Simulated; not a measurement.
```yaml
crystal:
  lattice:
    - [2.85888, 0.00000, 0.00000]
    - [0.00000, 2.85888, 0.00000]
    - [0.00000, 0.00000, 14.31605]
  atoms:
    - { symbol: Al, position: [0.00000, 0.00000, 0.59988] }
    - { symbol: Al, position: [0.00000, 0.00000, 0.80013] }
    - { symbol: Al, position: [0.00000, 0.00000, 0.00000] }
    - { symbol: Al, position: [0.00000, 0.00000, 0.19987] }
    - { symbol: Al, position: [0.00000, 0.00000, 0.40012] }
    - { symbol: Fe, position: [0.50000, 0.50000, 0.89972] }
    - { symbol: Fe, position: [0.50000, 0.50000, 0.10028] }
    - { symbol: Co, position: [0.50000, 0.50000, 0.69839] }
    - { symbol: Co, position: [0.50000, 0.50000, 0.30161] }
    - { symbol: Co, position: [0.50000, 0.50000, 0.50000] }
```

Space group P4/mmm; a structure generated by program, which may or may not match a known phase; spin-polarised.

The calculation used DFT PBE, scalar-relativistic, plane waves, PAW.

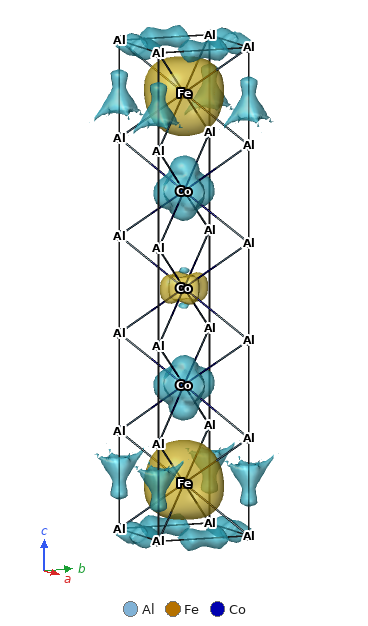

Al₅Fe₂Co₃. Isosurfaces of the spin density at +0.006 (yellow) and −0.006 e/Å³ (cyan), seen slightly off an axis. Sticks mark near contacts.

In a PAW calculation such maps are meaningful between the atoms, not at the nuclei.

Describe the spin distribution.

The largest spin moments sit on Fe: +0.6 μB (×2) in one cell of 10 atoms, with smaller moments on other sites: Co (up to −0.07 μB): parallel main moments in this solution. The cell of the calculation (10 atoms) carries 1.1 μB of net spin moment.

Run time: the PBE cell relaxation behind this (10 atoms in its input) took 3.3 min (wall time) on 4 threads of Arm Neoverse V2, with a peak memory of 1.3 GiB. The command was `dft run input.yaml --threads 4 --pin off --max-ram 8192MiB --backend cpu --events-out ev --progress --plain --runs-dir out`. The host was shared with other jobs. The program was a development build.
